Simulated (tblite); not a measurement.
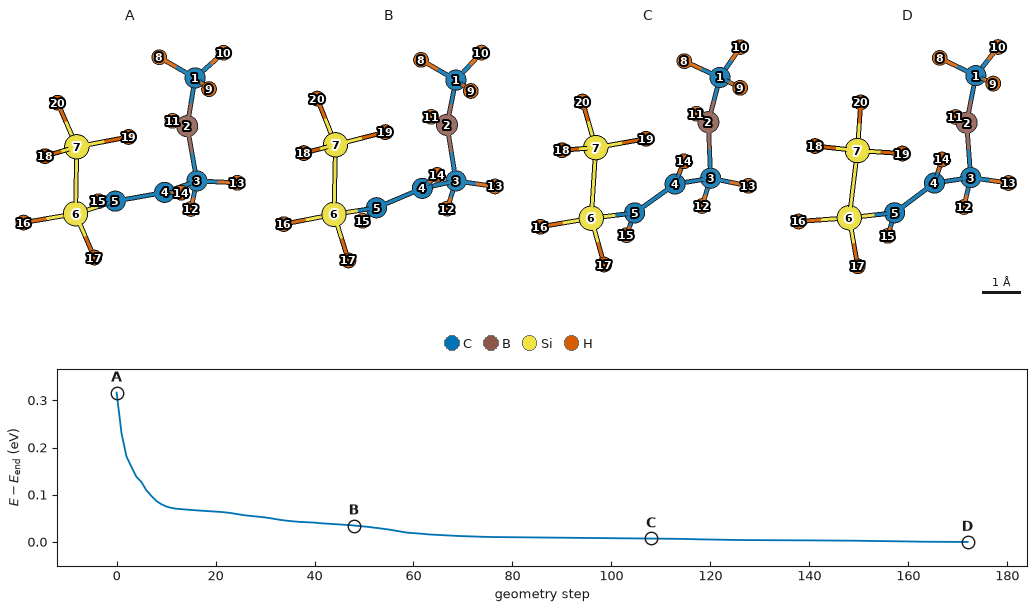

Frames of a relaxation of C$_{4}$H$_{13}$BSi$_{2}$, marked on the history of the run. Style: ball-and-stick. Shown from a free direction.

All numbers below come from GFN2-xTB geometry optimisation, gas phase (tblite 0.8.0). 

> Describe the path.

Over 172 geometry steps the energy falls by 0.316 eV. The largest move after the best rigid fit is that of H14, 1.01 Å. Largest moves by element: H 1.01 Å, C 0.33 Å, Si 0.18 Å, B 0.14 Å. Among the contacts that change: Si6–Si7 2.236 → 2.307 Å, C5–Si6 1.845 → 1.879 Å, C1–H10 1.123 → 1.089 Å, C1–B2 1.589 → 1.570 Å. Bond angles that change, for instance: H16–Si6–H17 110.1° → 105.1°, C3–C4–C5 120.4° → 125.3°, B2–C1–H9 110.1° → 114.9°. Among other motions, groups turn about C5–Si6 by about 45°, C3–C4 by about 40°. The run took 1.4 s on 1 thread of Arm Neoverse V1 (shared host). From step 0 to 48: H15 moves most (0.54 Å), energy −0.281 eV. From step 48 to 108: H14 moves most (0.50 Å), energy −0.027 eV. From step 108 to 172: H19 moves most (0.54 Å), energy −0.007 eV.

```csv
step,"E − E(0), eV"
0,0.0000
1,-0.0865
2,-0.1354
3,-0.1574
4,-0.1783
5,-0.1890
6,-0.2067
7,-0.2185
8,-0.2292
9,-0.2361
10,-0.2410
19,-0.2513
27,-0.2611
36,-0.2729
44,-0.2785
53,-0.2871
61,-0.2983
70,-0.3040
78,-0.3061
87,-0.3070
95,-0.3079
104,-0.3087
112,-0.3096
121,-0.3113
129,-0.3124
138,-0.3129
146,-0.3134
155,-0.3144
163,-0.3158
172,-0.3163
```
